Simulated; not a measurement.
**Run report: PtS$_{2}$, geometry relaxation (part 1 of 2)**

PtS$_{2}$ (slab, 6 atoms in the cell), computed with DFT PBE+D3(BJ), scalar-relativistic, plane waves, PAW, no spin polarisation.

The input holds or restrains some coordinates. Forces given for the steps count only the free coordinates.

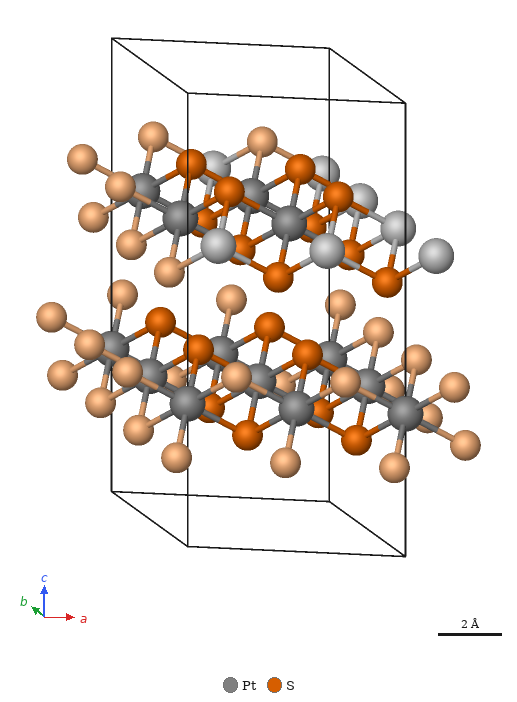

Fig. 1: The starting structure (ball-and-stick view of the 2 × 2 repeat of the cell, with the vacuum cut short, seen slightly off an axis; neighbours outside the cell are drawn fainter). An atom can appear more than once, as a periodic image. Near neighbours in the periodic cell (some may lie outside the picture): Pt has 6 S at 2.39 Å; S has 3 Pt at 2.39 Å.

### The input
```yaml
crystal:
  lattice:
    - [3.541233949, 0.0, 0.0]
    - [-1.7706169745, 3.0667985606, 0.0]
    - [0.0, 0.0, 22.4677878016]
  atoms:
    - { symbol: Pt, position: [0.0, 0.0, 0.2556486457] }
    - { symbol: S, position: [0.3333333333, 0.6666666667, 0.3106189544] }
    - { symbol: S, position: [0.6666666667, 0.3333333333, 0.2002867412] }
    - { symbol: Pt, position: [0.1666666667, 0.6666666667, 0.5034730677] }
    - { symbol: S, position: [0.5, 1.3333333333, 0.5588344422] }
    - { symbol: S, position: [0.8333333333, 1.0, 0.4484990173] }
basis:
  ecutwfc: 420
kpoints:
  mp_grid: { grid: [9, 9, 1] }
hamiltonian:
  xc: pbe
  dispersion: d3bj
scf:
  occupations: { method: gaussian, width: 0.05 }
output:
  forces: true
  eigenvalues: true
  write_density: true
  write_potential: true
  elf: true
  volumetric_format: npy
relax:
  adjacent_minimum: "off"
  f_tol: 0.003
  max_steps: 20
  constraints: [{ site: 2 }, { sites: [0, 1, 3, 4, 5], fix: xy }]
efield:
  axis: 3
  dipole_correction: true
  ramp_width: 0.04
```

Command:
```bash
dft run input.yaml --threads 4 --pin off --max-ram 12288MiB --backend cpu --events-out ev --progress --plain --runs-dir out
```

### What the program printed
```
Engine: dft, x86_64-unknown-linux-gnu
Pseudopotentials: kind: paw
Pseudopotential: Pt, paw, valence charge 18, recommended cutoff 420 eV (normal), Pt.paw
Pseudopotential: S, paw, valence charge 6, recommended cutoff 420 eV (normal), S.paw
Functional definition: PBE
  parameter kappa = 0.804
  parameter beta = 0.06672455060314922
  exchange = pbe_x(kappa = kappa, mu = beta*pi^2/3)
  correlation = pbe_c(beta = beta)
Crystal: 6 atoms, lattice volume = 244.006 Å³
Basis set: ecut = 420 eV, 4713 PW (Γ), exchange–correlation on 48×48×320 points (8 copies of the dense FFT grid, shifted against one another)
Bands: 36, of which v1, the nominal top of the filled ones, is band 30 counted from 1 (29 counted from 0)
Symmetry: 1 space group operations
k-points: 41 of 81 (time reversal used)
Non-local potential: Pt, projectors of the file, l = 0: 3, l = 1: 2, l = 2: 2, l = 3: 1
Non-local potential: S, projectors of the file, l = 0: 2, l = 1: 2, l = 2: 2
PAW form: soft (Blöchl's): semilocal exchange-correlation on the pseudo side does not see the compensation charge
PAW one-centre angular grid: Pt, 590 points (default); XC on 64 Gauss nodes
PAW one-centre angular grid: S, 110 points (default); XC on 64 Gauss nodes
Initial density: superposition of atomic densities (neutral atoms: chi_scale 0, normalization atom), corrected by the library's trained network
Initial wavefunctions: pseudopotential atomic-orbital guess
Functional: x = pbe(κ = 0.804, μ = 0.2195149727645171), c = pbe(β = 0.06672455060314922)
SCF iter   1: F=—  HF=-28658.408762 eV  |F-HF|=—  |Δ(HF+E_count)|=         —  Δρ=1.87e-3  dr2=2.21e-2  ethr=1.77e-3  p=0.000 e·Å  D=4.97e-6 V/Å  ΔV_dip=-0.00 eV  dr2_dipole=3.67e-8  V_vac-E_F(+/−)=5.42/5.42 eV  ⟨swp⟩=9.8  Hψ=7498  notcnv=0
efield: sawtooth ramp at fractional position 0.8596 (placed from the atoms, in the widest stretch of the axis that holds none; the zero of the levels goes with the place), width 0.0400; the density the first Hamiltonian is built on has a dipole p = 0.000 e·Å; the dipole correction subtracts the counter field D = 4.97e-6 V/Å, which shifts the + side's vacuum level by -0.00 eV against the − side's; the planar-averaged density in the ramp window peaks in size at 1.5e-5 e/Å³
preconditioner: auto → Resta (q_TF=auto, 2.159 Å⁻¹)  ε∞=4.5  [insulator: Δε(μ)=1.269 eV  Ē_g=8.475 eV  σ=0.050 eV  W_gap=1.00  n_scr=44 (ndim 8)  ℏωp=15.8 eV  f_vac=0.507  D(μ)=0.00/eV (n_scr^D=0)  ε∞_Penn≈4.5  vacuum switching on, ρ_ref=5.2e-3 e/Å³]
SCF iter   2: F=—  HF=-28658.409732 eV  |F-HF|=—  |Δ(HF+E_count)|=   9.70e-4  Δρ=1.27e-3  dr2=9.53e-3  ethr=3.68e-5  p=-0.000 e·Å  D=-2.47e-5 V/Å  ΔV_dip=0.00 eV  dr2_dipole=7.30e-8  V_vac-E_F(+/−)=5.43/5.43 eV  ⟨swp⟩=2.8  Hψ=2986  notcnv=0  defer=51
SCF iter   3: F=—  HF=-28658.409298 eV  |F-HF|=—  |Δ(HF+E_count)|=   4.34e-4  Δρ=6.85e-4  dr2=2.21e-3  ethr=1.59e-5  p=0.000 e·Å  D=4.79e-6 V/Å  ΔV_dip=-0.00 eV  dr2_dipole=8.65e-9  V_vac-E_F(+/−)=5.38/5.38 eV  ⟨swp⟩=2.1  Hψ=1620  notcnv=0  defer=51
SCF iter   4: F=—  HF=-28658.409413 eV  |F-HF|=—  |Δ(HF+E_count)|=   1.14e-4  Δρ=2.89e-4  dr2=4.32e-4  ethr=3.69e-6  p=-0.000 e·Å  D=-4.72e-6 V/Å  ΔV_dip=0.00 eV  dr2_dipole=8.74e-9  V_vac-E_F(+/−)=5.35/5.35 eV  ⟨swp⟩=2.3  Hψ=2074  notcnv=0  defer=51
SCF iter   5: F=—  HF=-28658.409446 eV  |F-HF|=—  |Δ(HF+E_count)|=   3.31e-5  Δρ=1.02e-4  dr2=4.03e-5  ethr=7.20e-7  p=0.000 e·Å  D=1.16e-5 V/Å  ΔV_dip=-0.00 eV  dr2_dipole=1.55e-8  V_vac-E_F(+/−)=5.34/5.34 eV  ⟨swp⟩=2.0  Hψ=2013  notcnv=0  defer=51
SCF iter   6: F=—  HF=-28658.409466 eV  |F-HF|=—  |Δ(HF+E_count)|=   2.03e-5  Δρ=3.54e-5  dr2=9.87e-6  ethr=6.71e-8  p=-0.000 e·Å  D=-1.49e-5 V/Å  ΔV_dip=0.00 eV  dr2_dipole=3.97e-8  V_vac-E_F(+/−)=5.33/5.33 eV  ⟨swp⟩=2.0  Hψ=2275  notcnv=0  defer=51
SCF iter   7: F=—  HF=-28658.409468 eV  |F-HF|=—  |Δ(HF+E_count)|=   1.54e-6  Δρ=1.46e-5  dr2=1.02e-6  ethr=1.65e-8  p=0.000 e·Å  D=1.50e-5 V/Å  ΔV_dip=-0.00 eV  dr2_dipole=4.04e-8  V_vac-E_F(+/−)=5.33/5.33 eV  ⟨swp⟩=2.0  Hψ=2110  notcnv=0  defer=51
SCF iter   8: F=—  HF=-28658.409468 eV  |F-HF|=—  |Δ(HF+E_count)|=   6.64e-7  Δρ=1.11e-5  dr2=1.63e-6  ethr=3.75e-10  p=-0.000 e·Å  D=-6.19e-5 V/Å  ΔV_dip=0.00 eV  dr2_dipole=6.84e-7  V_vac-E_F(+/−)=5.33/5.33 eV  ⟨swp⟩=17.6  Hψ=13316  notcnv=0
iter 9 did not close the SCF: its close was put off until two iterations running show no level that it waits for move by more than its bar (scf_convergence_deferred on its scf_iter line)
SCF iter   9: F=-28658.409468 eV  HF=-28658.409468 eV  |F-HF|=1.83e-8  |Δ(HF+E_count)|=   1.42e-7  Δρ=2.42e-6  dr2=1.67e-8  ethr=3.75e-10  p=0.000 e·Å  D=1.42e-6 V/Å  ΔV_dip=-0.00 eV  dr2_dipole=4.68e-10  V_vac-E_F(+/−)=5.33/5.33 eV  ⟨swp⟩=9.6  Hψ=11536  notcnv=0
SCF iter  10: F=-28658.409468 eV  HF=-28658.409468 eV  |F-HF|=1.31e-9  |Δ(HF+E_count)|=   2.52e-8  Δρ=7.13e-7  dr2=1.32e-9  ethr=2.78e-11  p=-0.000 e·Å  D=-2.74e-7 V/Å  ΔV_dip=0.00 eV  dr2_dipole=1.93e-12  V_vac-E_F(+/−)=5.33/5.33 eV  ⟨swp⟩=8.1  Hψ=10575  notcnv=0
SCF 1 converged in 10 iterations: F = -28658.409468 eV  dr2 = 1.32e-9
  greatest PAW one-centre occupation: 1.000 electrons in one spin orbital (limit 2), on the Pt atom at site 0 (counted from 0), in its partial waves of l = 0
relax step   1: F+E_penalty+E_count = -28658.40946837 eV  Δ(F+E_penalty+E_count) = +0.000e0 eV  max|allowed force component| = 5.690e-2 eV/Å  Δτ_max = 0.0000 Å  (10 SCF iters, dr2 threshold 2.25e-7 eV, accepted)
Initial density: handed on by an earlier stage of this run
Initial wavefunctions: those handed on with the density
iter 1 solved again at ethr=4.11e-4 eV; its pass at ethr=3.10e-3 eV (dr2=2.47e-1 eV) is discarded
SCF iter   1: F=—  HF=-28658.420013 eV  |F-HF|=—  |Δ(HF+E_count)|=         —  Δρ=2.07e-2  dr2=2.42e-1  ethr=4.11e-4  p=-0.000 e·Å  D=-1.78e-7 V/Å  ΔV_dip=0.00 eV  dr2_dipole=5.63e-4  V_vac-E_F(+/−)=5.28/5.28 eV  ⟨swp⟩=1.7  Hψ=6601  notcnv=0  defer=82
efield: sawtooth ramp at fractional position 0.8596 (handed on by an earlier solve), width 0.0400; the density the first Hamiltonian is built on has a dipole p = -0.000 e·Å; the dipole correction subtracts the counter field D = -1.78e-7 V/Å, which shifts the + side's vacuum level by +0.00 eV against the − side's; the planar-averaged density in the ramp window peaks in size at 3.1e-6 e/Å³
preconditioner: auto → Resta (q_TF=auto, 2.159 Å⁻¹)  ε∞=4.5  [insulator: Δε(μ)=1.159 eV  Ē_g=8.466 eV  σ=0.050 eV  W_gap=1.00  n_scr=44 (ndim 8)  ℏωp=15.8 eV  f_vac=0.516  D(μ)=0.00/eV (n_scr^D=0)  ε∞_Penn≈4.5  vacuum switching on, ρ_ref=5.2e-3 e/Å³]
SCF iter   2: F=—  HF=-28658.410151 eV  |F-HF|=—  |Δ(HF+E_count)|=   9.86e-3  Δρ=1.08e-2  dr2=6.65e-2  ethr=4.03e-4  p=-0.005 e·Å  D=-3.37e-3 V/Å  ΔV_dip=0.08 eV  dr2_dipole=9.75e-4  V_vac-E_F(+/−)=5.37/5.30 eV  ⟨swp⟩=2.3  Hψ=2060  notcnv=0  defer=82
SCF iter   3: F=—  HF=-28658.419791 eV  |F-HF|=—  |Δ(HF+E_count)|=   9.64e-3  Δρ=3.19e-3  dr2=7.17e-2  ethr=1.11e-4  p=0.009 e·Å  D=6.34e-3 V/Å  ΔV_dip=-0.14 eV  dr2_dipole=6.60e-3  V_vac-E_F(+/−)=5.16/5.30 eV  ⟨swp⟩=2.0  Hψ=2304  notcnv=0  defer=82
SCF iter   4: F=—  HF=-28658.412774 eV  |F-HF|=—  |Δ(HF+E_count)|=   7.02e-3  Δρ=7.51e-4  dr2=2.54e-3  ethr=1.11e-4  p=-0.001 e·Å  D=-8.29e-4 V/Å  ΔV_dip=0.02 eV  dr2_dipole=2.85e-4  V_vac-E_F(+/−)=5.31/5.29 eV  ⟨swp⟩=2.0  Hψ=1834  notcnv=0  defer=82
SCF iter   5: F=—  HF=-28658.412667 eV  |F-HF|=—  |Δ(HF+E_count)|=   1.08e-4  Δρ=3.11e-4  dr2=2.91e-4  ethr=4.23e-6  p=0.001 e·Å  D=6.73e-4 V/Å  ΔV_dip=-0.02 eV  dr2_dipole=2.31e-5  V_vac-E_F(+/−)=5.29/5.30 eV  ⟨swp⟩=2.0  Hψ=2147  notcnv=0  defer=82
SCF iter   6: F=—  HF=-28658.412661 eV  |F-HF|=—  |Δ(HF+E_count)|=   5.15e-6  Δρ=1.00e-4  dr2=6.60e-5  ethr=4.85e-7  p=0.000 e·Å  D=4.93e-5 V/Å  ΔV_dip=-0.00 eV  dr2_dipole=5.37e-6  V_vac-E_F(+/−)=5.29/5.29 eV  ⟨swp⟩=2.1  Hψ=2158  notcnv=0  defer=82
SCF iter   7: F=—  HF=-28658.412739 eV  |F-HF|=—  |Δ(HF+E_count)|=   7.77e-5  Δρ=5.08e-5  dr2=1.07e-5  ethr=1.10e-7  p=0.000 e·Å  D=3.00e-4 V/Å  ΔV_dip=-0.01 eV  dr2_dipole=3.26e-6  V_vac-E_F(+/−)=5.29/5.30 eV  ⟨swp⟩=2.2  Hψ=2049  notcnv=0  defer=82
SCF iter   8: F=—  HF=-28658.412743 eV  |F-HF|=—  |Δ(HF+E_count)|=   3.53e-6  Δρ=1.68e-5  dr2=1.01e-6  ethr=1.78e-8  p=0.000 e·Å  D=1.44e-4 V/Å  ΔV_dip=-0.00 eV  dr2_dipole=1.57e-7  V_vac-E_F(+/−)=5.29/5.30 eV  ⟨swp⟩=2.3  Hψ=2066  notcnv=0  defer=82
SCF iter   9: F=—  HF=-28658.412744 eV  |F-HF|=—  |Δ(HF+E_count)|=   8.33e-7  Δρ=9.00e-6  dr2=3.57e-7  ethr=3.37e-10  p=0.000 e·Å  D=9.03e-5 V/Å  ΔV_dip=-0.00 eV  dr2_dipole=1.01e-8  V_vac-E_F(+/−)=5.29/5.30 eV  ⟨swp⟩=18.0  Hψ=13519  notcnv=0
SCF iter  10: F=-28658.412744 eV  HF=-28658.412744 eV  |F-HF|=1.67e-8  |Δ(HF+E_count)|=   1.66e-8  Δρ=2.22e-6  dr2=1.45e-8  ethr=3.37e-10  p=0.000 e·Å  D=7.64e-5 V/Å  ΔV_dip=-0.00 eV  dr2_dipole=3.09e-10  V_vac-E_F(+/−)=5.29/5.30 eV  ⟨swp⟩=10.3  Hψ=11117  notcnv=0
SCF 2 converged in 10 iterations: F = -28658.412744 eV  dr2 = 1.45e-8
  greatest PAW one-centre occupation: 1.000 electrons in one spin orbital (limit 2), on the Pt atom at site 3 (counted from 0), in its partial waves of l = 0
relax step   2: F+E_penalty+E_count = -28658.41274359 eV  Δ(F+E_penalty+E_count) = -3.275e-3 eV  max|allowed force component| = 9.802e-2 eV/Å  Δτ_max = 0.1950 Å  (10 SCF iters, dr2 threshold 2.02e-7 eV, accepted)
SCF iter   1: F=—  HF=-28658.414118 eV  |F-HF|=—  |Δ(HF+E_count)|=         —  Δρ=2.06e-3  dr2=2.39e-3  ethr=4.14e-5  p=0.000 e·Å  D=7.61e-5 V/Å  ΔV_dip=-0.00 eV  dr2_dipole=1.47e-7  V_vac-E_F(+/−)=5.30/5.30 eV  ⟨swp⟩=2.0  Hψ=3185  notcnv=0  defer=82
efield: sawtooth ramp at fractional position 0.8596 (handed on by an earlier solve), width 0.0400; the density the first Hamiltonian is built on has a dipole p = 0.000 e·Å; the dipole correction subtracts the counter field D = 7.61e-5 V/Å, which shifts the + side's vacuum level by -0.00 eV against the − side's; the planar-averaged density in the ramp window peaks in size at 2.7e-6 e/Å³
preconditioner: auto → Resta (q_TF=auto, 2.159 Å⁻¹)  ε∞=4.5  [insulator: Δε(μ)=1.183 eV  Ē_g=8.476 eV  σ=0.050 eV  W_gap=1.00  n_scr=44 (ndim 8)  ℏωp=15.8 eV  f_vac=0.514  D(μ)=0.00/eV (n_scr^D=0)  ε∞_Penn≈4.5  vacuum switching on, ρ_ref=5.2e-3 e/Å³]
SCF iter   2: F=—  HF=-28658.413926 eV  |F-HF|=—  |Δ(HF+E_count)|=   1.91e-4  Δρ=1.10e-3  dr2=6.95e-4  ethr=3.99e-6  p=0.000 e·Å  D=1.22e-4 V/Å  ΔV_dip=-0.00 eV  dr2_dipole=2.38e-6  V_vac-E_F(+/−)=5.29/5.30 eV  ⟨swp⟩=2.0  Hψ=2415  notcnv=0  defer=82
SCF iter   3: F=—  HF=-28658.414017 eV  |F-HF|=—  |Δ(HF+E_count)|=   9.10e-5  Δρ=3.10e-4  dr2=1.00e-3  ethr=1.16e-6  p=-0.000 e·Å  D=-3.40e-4 V/Å  ΔV_dip=0.01 eV  dr2_dipole=1.70e-5  V_vac-E_F(+/−)=5.31/5.30 eV  ⟨swp⟩=2.1  Hψ=2178  notcnv=0  defer=82
SCF iter   4: F=—  HF=-28658.413924 eV  |F-HF|=—  |Δ(HF+E_count)|=   9.30e-5  Δρ=6.31e-5  dr2=1.48e-5  ethr=1.16e-6  p=0.000 e·Å  D=4.60e-6 V/Å  ΔV_dip=-0.00 eV  dr2_dipole=4.24e-7  V_vac-E_F(+/−)=5.30/5.30 eV  ⟨swp⟩=2.0  Hψ=1666  notcnv=0  defer=82
SCF iter   5: F=—  HF=-28658.413939 eV  |F-HF|=—  |Δ(HF+E_count)|=   1.46e-5  Δρ=3.15e-5  dr2=2.79e-6  ethr=2.47e-8  p=-0.000 e·Å  D=-6.32e-5 V/Å  ΔV_dip=0.00 eV  dr2_dipole=9.64e-8  V_vac-E_F(+/−)=5.30/5.30 eV  ⟨swp⟩=2.0  Hψ=2236  notcnv=0  defer=82
SCF iter   6: F=-28658.413939 eV  HF=-28658.413939 eV  |F-HF|=1.96e-7  |Δ(HF+E_count)|=   7.58e-8  Δρ=8.16e-6  dr2=3.67e-7  ethr=1.00e-9  p=-0.000 e·Å  D=-1.33e-5 V/Å  ΔV_dip=0.00 eV  dr2_dipole=4.46e-8  V_vac-E_F(+/−)=5.30/5.30 eV  ⟨swp⟩=18.3  Hψ=13770  notcnv=0
SCF 3 converged in 6 iterations: F = -28658.413939 eV  dr2 = 3.67e-7
relax step   3: F+E_penalty+E_count = -28658.41393871 eV  Δ(F+E_penalty+E_count) = -1.195e-3 eV  max|allowed force component| = 1.000e-2 eV/Å  Δτ_max = 0.0210 Å  (6 SCF iters, dr2 threshold 6.01e-7 eV, accepted)
SCF iter   1: F=—  HF=-28658.414440 eV  |F-HF|=—  |Δ(HF+E_count)|=         —  Δρ=2.76e-3  dr2=4.02e-3  ethr=6.27e-5  p=-0.000 e·Å  D=-1.39e-5 V/Å  ΔV_dip=0.00 eV  dr2_dipole=7.33e-6  V_vac-E_F(+/−)=5.30/5.30 eV  ⟨swp⟩=2.2  Hψ=3266  notcnv=0  defer=82
efield: sawtooth ramp at fractional position 0.8596 (handed on by an earlier solve), width 0.0400; the density the first Hamiltonian is built on has a dipole p = -0.000 e·Å; the dipole correction subtracts the counter field D = -1.39e-5 V/Å, which shifts the + side's vacuum level by +0.00 eV against the − side's; the planar-averaged density in the ramp window peaks in size at 2.4e-6 e/Å³
preconditioner: auto → Resta (q_TF=auto, 2.159 Å⁻¹)  ε∞=4.5  [insulator: Δε(μ)=1.196 eV  Ē_g=8.476 eV  σ=0.050 eV  W_gap=1.00  n_scr=44 (ndim 8)  ℏωp=15.8 eV  f_vac=0.513  D(μ)=0.00/eV (n_scr^D=0)  ε∞_Penn≈4.5  vacuum switching on, ρ_ref=5.2e-3 e/Å³]
SCF iter   2: F=—  HF=-28658.414134 eV  |F-HF|=—  |Δ(HF+E_count)|=   3.07e-4  Δρ=1.47e-3  dr2=1.14e-3  ethr=6.70e-6  p=0.000 e·Å  D=3.32e-4 V/Å  ΔV_dip=-0.01 eV  dr2_dipole=1.69e-5  V_vac-E_F(+/−)=5.30/5.30 eV  ⟨swp⟩=1.9  Hψ=2378  notcnv=0  defer=82
SCF iter   3: F=—  HF=-28658.414351 eV  |F-HF|=—  |Δ(HF+E_count)|=   2.17e-4  Δρ=3.83e-4  dr2=2.09e-3  ethr=1.90e-6  p=-0.002 e·Å  D=-1.22e-3 V/Å  ΔV_dip=0.03 eV  dr2_dipole=2.58e-4  V_vac-E_F(+/−)=5.33/5.30 eV  ⟨swp⟩=2.1  Hψ=2275  notcnv=0  defer=82
SCF iter   4: F=—  HF=-28658.414159 eV  |F-HF|=—  |Δ(HF+E_count)|=   1.92e-4  Δρ=7.60e-5  dr2=1.48e-5  ethr=1.90e-6  p=0.000 e·Å  D=2.80e-5 V/Å  ΔV_dip=-0.00 eV  dr2_dipole=1.52e-6  V_vac-E_F(+/−)=5.30/5.30 eV  ⟨swp⟩=2.0  Hψ=1695  notcnv=0  defer=82
SCF iter   5: F=—  HF=-28658.414082 eV  |F-HF|=—  |Δ(HF+E_count)|=   7.69e-5  Δρ=4.41e-5  dr2=1.30e-5  ethr=2.47e-8  p=-0.000 e·Å  D=-1.83e-4 V/Å  ΔV_dip=0.00 eV  dr2_dipole=2.45e-6  V_vac-E_F(+/−)=5.31/5.30 eV  ⟨swp⟩=2.1  Hψ=2447  notcnv=0  defer=82
SCF iter   6: F=—  HF=-28658.414081 eV  |F-HF|=—  |Δ(HF+E_count)|=   5.60e-7  Δρ=1.18e-5  dr2=6.21e-7  ethr=2.17e-8  p=-0.000 e·Å  D=-4.22e-5 V/Å  ΔV_dip=0.00 eV  dr2_dipole=5.41e-9  V_vac-E_F(+/−)=5.30/5.30 eV  ⟨swp⟩=2.3  Hψ=1766  notcnv=0  defer=82
SCF iter   7: F=—  HF=-28658.414148 eV  |F-HF|=—  |Δ(HF+E_count)|=   6.65e-5  Δρ=6.51e-6  dr2=1.83e-7  ethr=1.03e-9  p=-0.000 e·Å  D=-4.77e-5 V/Å  ΔV_dip=0.00 eV  dr2_dipole=5.98e-8  V_vac-E_F(+/−)=5.30/5.30 eV  ⟨swp⟩=2.2  Hψ=2167  notcnv=0  defer=82
SCF iter   8: F=—  HF=-28658.414148 eV  |F-HF|=—  |Δ(HF+E_count)|=   3.79e-8  Δρ=3.31e-6  dr2=5.42e-8  ethr=3.05e-10  p=-0.000 e·Å  D=-1.43e-5 V/Å  ΔV_dip=0.00 eV  dr2_dipole=6.25e-9  V_vac-E_F(+/−)=5.30/5.30 eV  ⟨swp⟩=2.4  Hψ=2148  notcnv=0  defer=82
SCF iter   9: F=-28658.414148 eV  HF=-28658.414148 eV  |F-HF|=9.97e-10  |Δ(HF+E_count)|=   1.76e-8  Δρ=1.06e-6  dr2=5.24e-9  ethr=1.50e-11  p=-0.000 e·Å  D=-3.41e-6 V/Å  ΔV_dip=0.00 eV  dr2_dipole=1.74e-11  V_vac-E_F(+/−)=5.30/5.30 eV  ⟨swp⟩=15.2  Hψ=11954  notcnv=0
SCF 4 converged in 9 iterations: F = -28658.414148 eV  dr2 = 5.24e-9
relax step   4: F+E_penalty+E_count = -28658.41414777 eV  Δ(F+E_penalty+E_count) = -2.091e-4 eV  max|allowed force component| = 2.896e-3 eV/Å  Δτ_max = 0.0245 Å  (9 SCF iters, accepted)
```

Cost: the PBE+D3(BJ) relaxation behind this (6 atoms in its input) needed 28 s (wall time) on 4 threads of Intel Xeon 6975P-C (Granite Rapids), with a peak memory of 0.8 GiB. The host was shared, so the time is rough. The program was a development build.
